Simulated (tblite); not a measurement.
**GFN2-xTB run of C2H9BSSi (SMILES BC(C)[SiH2]S)**

Aim: the energy difference between two shapes of C2H9BSSi at GFN2-xTB, from 2 runs. The job is set up through a Python script.

The results are computed with tblite 0.8.0.

31 further runs of the same task are left out: 31 set aside as unsound or not needed.

**1. The molecule**

C2H9BSSi has 14 atoms, charge 0, and is taken as a singlet. SMILES: `BC(C)[SiH2]S`. The shape was relaxed beforehand at GFN2-xTB. This is one conformer, not always the lowest.

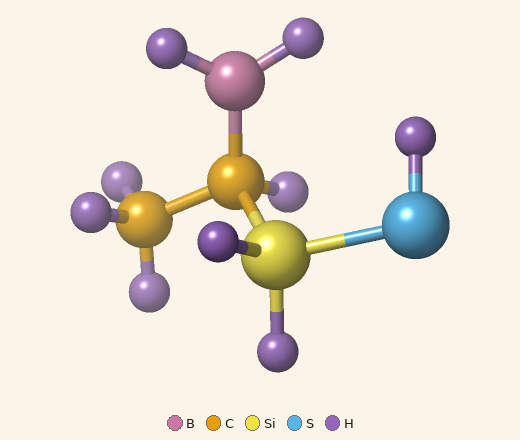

The structure, seen from a chosen angle (boron pink, carbon amber, silicon yellow, sulfur blue, hydrogen purple).

**2. Vibrational wavenumbers at GFN2-xTB**

The input, start.xyz:

```xyz
14
start geometry
B     -0.986144     1.235484     0.013083
C     -0.266627    -0.045106     0.508119
C      0.790931     0.144976     1.596144
Si     0.591548    -0.775272    -1.048233
S     -0.845636    -1.450474    -2.496026
H     -2.030628     1.161610    -0.514354
H     -0.472049     2.280920     0.118271
H     -0.969931    -0.818249     0.835472
H      1.530784     0.881086     1.291579
H      0.324504     0.498004     2.514409
H      1.310128    -0.785996     1.818950
H      1.319248    -1.986639    -0.682838
H      1.477678     0.190257    -1.697474
H     -1.787007    -0.559900    -2.228301
```

The input, xtb_job.py:

```python
import json
import numpy as np
from tblite.interface import Calculator
from tblite.interface import symbols_to_numbers
from ase.data import atomic_masses

symbols = list(map(str, np.loadtxt("start.xyz", skiprows=2, usecols=0, dtype=str, ndmin=1)))
numbers = np.array(symbols_to_numbers(symbols))
positions = np.loadtxt("start.xyz", skiprows=2, usecols=(1, 2, 3), ndmin=2) / 0.52917721

calculator = Calculator("GFN2-xTB", numbers, positions, charge=0, uhf=0)
calculator.set("verbosity", 0)
calculator.set("accuracy", 0.01)
result = calculator.singlepoint()
h = 0.005  # bohr
n = positions.size
H, D = np.zeros((n, n)), np.zeros((n, 3))
for a in range(n):
    g, d = [], []
    for sign in (1, -1):
        x = positions.ravel().copy()
        x[a] += sign * h
        calculator.update(x.reshape(-1, 3))
        y = calculator.singlepoint()
        g.append(y.get('gradient').ravel())
        d.append(y.get('dipole'))
    H[a], D[a] = (g[0] - g[1]) / (2 * h), (d[0] - d[1]) / (2 * h)
mass = np.repeat(atomic_masses[numbers], 3)
H = (H + H.T) / 2 / np.sqrt(np.outer(mass, mass))
# project out translations and rotations
com = positions - atomic_masses[numbers] @ positions / atomic_masses[numbers].sum()
T = [np.tile(v, len(numbers)) for v in np.eye(3)] + [np.cross(com, v).ravel() for v in np.eye(3)]
U, sv, _ = np.linalg.svd((np.array(T) * np.sqrt(mass)).T)
Q = U[:, (sv > 1e-3 * sv.max()).sum():]
w, V = np.linalg.eigh(Q.T @ H @ Q)
freq = np.sign(w) * np.sqrt(np.abs(w)) * 5140.487
inten = (((Q @ V).T / np.sqrt(mass)) @ D) ** 2
inten = inten.sum(axis=1) * 974.88
print(f"E = {result.get('energy'):.8f} Eh, max gradient {np.abs(result.get('gradient')).max():.2e} Eh/bohr")
print("mode   frequency/cm^-1   IR/(km/mol)")
for i, (v, s) in enumerate(zip(freq, inten), 1):
    print(f"{i:4d} {v:14.2f} {s:14.3f}")
zpe = freq[freq > 0].sum() / 2 / 219474.63
print(f"imaginary modes: {(freq < -10).sum()}, zero-point energy {zpe:.6f} Eh = {zpe * 627.5095:.4f} kcal/mol")
out = {k: np.asarray(result.get(k)).tolist() for k in ("energy", "gradient", "charges", "dipole", "orbital-energies", "orbital-occupations")}
out.update(symbols=symbols, positions=(positions * 0.529177210903).tolist(), frequencies=freq.tolist(), intensities=inten.tolist(), zpe=zpe)
json.dump(out, open("results.json", "w"))
```

Started as:

```sh
$ python xtb_job.py
```

The program printed:

```text
E = -15.08947995 Eh, max gradient 2.65e-05 Eh/bohr
mode   frequency/cm^-1   IR/(km/mol)
   1          55.30          1.561
   2          98.21         28.371
   3         138.39         16.908
   4         181.29          1.240
   5         211.41          0.120
   6         258.15          1.362
   7         304.20          0.886
   8         362.00          1.060
   9         469.44         58.849
  10         519.14         50.440
  11         572.16          3.390
  12         650.36         65.048
  13         669.29         85.182
  14         752.11        251.297
  15         777.00        221.828
  16         803.85         15.977
  17         836.11        224.204
  18         923.73         62.148
  19        1007.08         36.242
  20        1068.02         26.846
  21        1096.99         18.452
  22        1120.62         17.381
  23        1210.39         89.778
  24        1302.39         12.857
  25        1422.82          0.555
  26        1507.45          2.248
  27        1516.58          4.863
  28        2266.72        304.602
  29        2300.71        152.987
  30        2476.36         77.352
  31        2618.34        105.616
  32        2660.49        139.603
  33        2917.75         43.744
  34        3007.05         38.403
  35        3020.00         40.350
  36        3038.13         28.071
imaginary modes: 0, zero-point energy 0.100558 Eh = 63.1013 kcal/mol
```

Run time: 2.4 s. Hardware: 1 thread of Intel Xeon at 2.50GHz (Skylake/Cascade Lake), shared host.

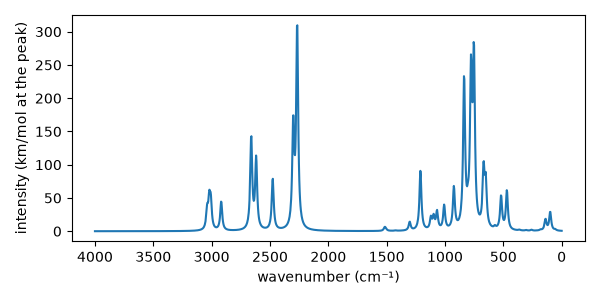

Harmonic infrared spectrum, unscaled, lines broadened by 10 cm⁻¹.

**3. The distorted shape: energy and forces at GFN2-xTB**

The input, job.py:

```python
import json
import numpy as np
from tblite.interface import Calculator

symbols = ["B", "C", "C", "Si", "S", "H", "H", "H", "H", "H", "H", "H", "H", "H"]
numbers = np.array([5, 6, 6, 14, 16, 1, 1, 1, 1, 1, 1, 1, 1, 1])
positions = np.array([
    [-0.743545, 2.287073, -0.260291],
    [-0.363000, 0.148700, 0.479800],
    [0.593400, -0.082500, 1.646100],
    [0.387400, -0.473000, -1.169200],
    [-1.031300, -1.444100, -2.432000],
    [-1.659545, 2.520073, -0.996791],
    [0.028955, 3.165673, 0.003609],
    [-1.276700, -0.451800, 0.551000],
    [1.511500, 0.497400, 1.524000],
    [0.134900, 0.237600, 2.585200],
    [0.877000, -1.132300, 1.757600],
    [1.524700, -1.364900, -0.824300],
    [0.899200, 0.645500, -2.007600],
    [-1.276700, -2.444400, -1.568400],
]) / 0.52917721

calc = Calculator("GFN2-xTB", numbers, positions, charge=0, uhf=0)
calc.set("verbosity", 0)
calc.set("accuracy", 0.1)
calc.add("spin-polarization", 1.0)
sp = calc.singlepoint()

print(f"Energy: {sp.get('energy') * 27.211386:.8f} eV")
eps = np.atleast_2d(sp.get("orbital-energies")) * 27.211386
occ = np.atleast_2d(sp.get("orbital-occupations"))
filled = occ.sum(axis=0) if eps.shape[0] == 1 else occ[0]
homo = np.nonzero(filled > 0.5)[0].max()
print("  MO   occupation   energy/eV")
for i in range(max(0, homo - 4), min(eps.shape[1], homo + 5)):
    print(f"{i + 1:4d} {filled[i]:10.4f} {eps[0, i]:12.4f}")
mu = sp.get("dipole") * 2.541746
print(f"Dipole moment: {np.linalg.norm(mu):.4f} D, components " + " ".join(f"{c:.4f}" for c in mu))
q = sp.get("charges")
g = sp.get("gradient")
print("atom     charge      dE/dx        dE/dy        dE/dz   (Eh/bohr)")
for i, s in enumerate(symbols):
    print(f"{s:<2}{i + 1:<3} {q[i]:9.4f} {g[i, 0]:12.7f} {g[i, 1]:12.7f} {g[i, 2]:12.7f}")
print(f"gradient norm {np.linalg.norm(g):.6f} Eh/bohr")
out = {k: np.asarray(sp.get(k)).tolist() for k in ("energy", "gradient", "charges", "dipole", "orbital-energies", "orbital-occupations")}
out.update(symbols=symbols, positions=(positions * 0.529177210903).tolist())
json.dump(out, open("results.json", "w"))
```

Started as:

```sh
$ python job.py
```

The program printed:

```text
Energy: -407.97699874 eV
  MO   occupation   energy/eV
  11     1.0000     -11.9084
  12     1.0000     -11.3887
  13     1.0000     -11.0986
  14     1.0000     -10.4590
  15     1.0000     -10.0814
  16     0.0000      -7.8834
  17     0.0000      -6.4804
  18     0.0000      -5.1748
  19     0.0000      -4.6957
Dipole moment: 2.9008 D, components 0.9131 0.6719 2.6700
atom     charge      dE/dx        dE/dy        dE/dz   (Eh/bohr)
B 1      0.2435   -0.0057027    0.0390650   -0.0171006
C 2     -0.1659   -0.0029583   -0.0282717    0.0383812
C 3     -0.0978    0.0075840   -0.0158232   -0.0017089
Si4      0.4854   -0.0195265   -0.0177737   -0.0076488
S 5     -0.4007    0.0030834    0.0083849   -0.0037625
H 6     -0.0683   -0.0113102    0.0089781   -0.0115876
H 7     -0.0736    0.0081314    0.0168246    0.0004228
H 8      0.0286    0.0042976   -0.0156490   -0.0120456
H 9      0.0249    0.0027627    0.0018627    0.0017761
H 10     0.0336   -0.0000868    0.0009516    0.0006605
H 11     0.0329    0.0036213   -0.0021252    0.0037328
H 12    -0.0843    0.0064708   -0.0000228    0.0066047
H 13    -0.1112    0.0034834    0.0082560   -0.0032991
H 14     0.1529    0.0001501   -0.0046573    0.0055749
gradient norm 0.081670 Eh/bohr
```

Wall time 0.5 s (1 thread of Intel Xeon at 2.50GHz (Skylake/Cascade Lake), shared host).

**4. What came out**

At GFN2-xTB:

| quantity | value |
| --- | --- |
| first shape: total energy | -15.08948 Eh |
| first shape: dipole moment | 2.79 D |
| first shape: HOMO energy | -10.44 eV |
| first shape: LUMO energy | -6.95 eV |
| first shape: HOMO–LUMO gap | 3.50 eV |
| first shape: largest force on an atom | 0.002 eV/Å |
| first shape: lowest harmonic wavenumber | 55 cm⁻¹ |
| first shape: highest harmonic wavenumber | 3038 cm⁻¹ |
| first shape: zero-point energy | 264.0 kJ/mol |
| distorted shape: total energy | -14.99288 Eh |
| distorted shape: dipole moment | 2.90 D |
| distorted shape: HOMO energy | -10.08 eV |
| distorted shape: LUMO energy | -7.88 eV |
| distorted shape: HOMO–LUMO gap | 2.20 eV |
| distorted shape: largest force on an atom | 2.456 eV/Å |
| energy change with the atoms displaced | 2.629 eV |

In words: With the atoms displaced the energy rises by 2.63 eV (254 kJ/mol). All 36 modes (first shape) are real, so the shape is a minimum at this level.
